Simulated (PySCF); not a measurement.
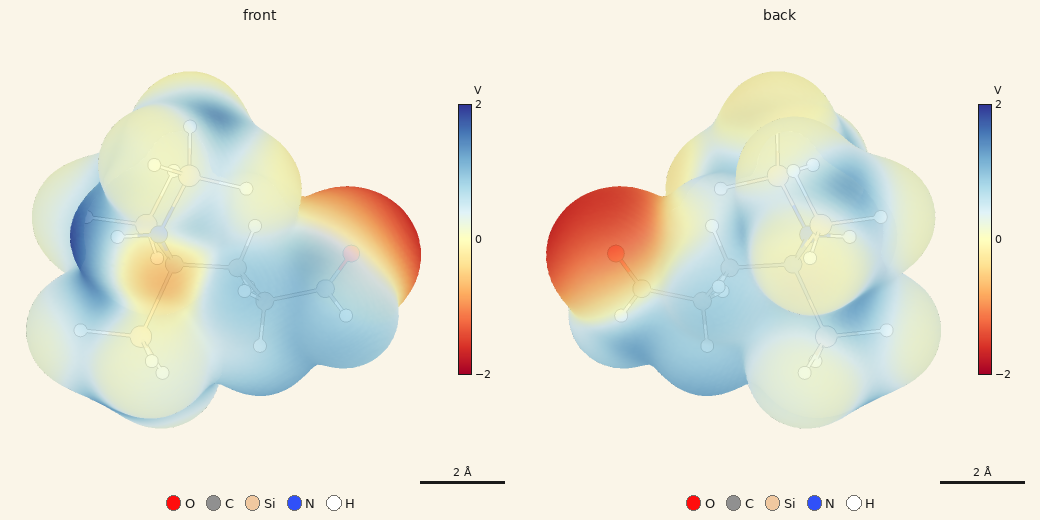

C₄H₁₅NOSi₃ (SMILES O=CCCC([SiH3])([SiH3])N[SiH3]). The electrostatic potential painted on the density surface at 0.002 e/bohr³, seen from the front and from behind; red is negative and blue positive.

Geometry: GFN2-xTB.

Level of theory: PySCF, PBE0/pcSseg-1, SCF density, gas phase, non-relativistic.

Input

```
{"job": {"kind": "nmr", "xc": "PBE0", "basis": "pcSseg-1"}, "charge": 0, "multiplicity": 1}
O      1.663618     3.098090    -0.668871
C      2.193936     2.217989    -0.051904
C      1.691419     0.814407     0.098100
C      0.454746     0.523904    -0.748314
C     -0.345889    -0.687890    -0.275835
Si     0.755607    -2.255078    -0.145638
Si    -1.801035    -0.974655    -1.503927
N     -0.865841    -0.442291     1.076503
Si    -1.551168     1.006422     1.707125
H      3.146347     2.399015     0.489866
H      1.453267     0.671681     1.156170
H      2.509393     0.129407    -0.138538
H     -0.185055     1.410615    -0.727748
H      0.759932     0.369072    -1.785758
H      1.518756    -2.431170    -1.381695
H     -0.118273    -3.411740     0.074520
H      1.662544    -2.157106     1.000432
H     -2.594788     0.246983    -1.618700
H     -1.259431    -1.349759    -2.810300
H     -2.636804    -2.054633    -0.973811
H     -1.276098    -1.287080     1.447263
H     -0.527100     2.052253     1.738208
H     -1.933740     0.610159     3.063217
H     -2.726079     1.521167     0.987190
```

Command:

```sh
OMP_NUM_THREADS=1 python probes_run.py task.json out
```

### Describe the electrostatic potential map.

The most negative region (about −1.6 V) lies over O1, the most positive (about +1.7 V) over H21. O1 is a likely acceptor of a hydrogen bond.

### How polar is the molecule by this calculation?

Its dipole moment is 2.53 D.

Timing: the PBE0/pcSseg-1 NMR shielding run behind this (24 atoms in its input) took 3.3 min of wall time on one thread of Intel Xeon at 2.5 GHz, with a peak memory of 1.2 GiB. The host was shared with other jobs.
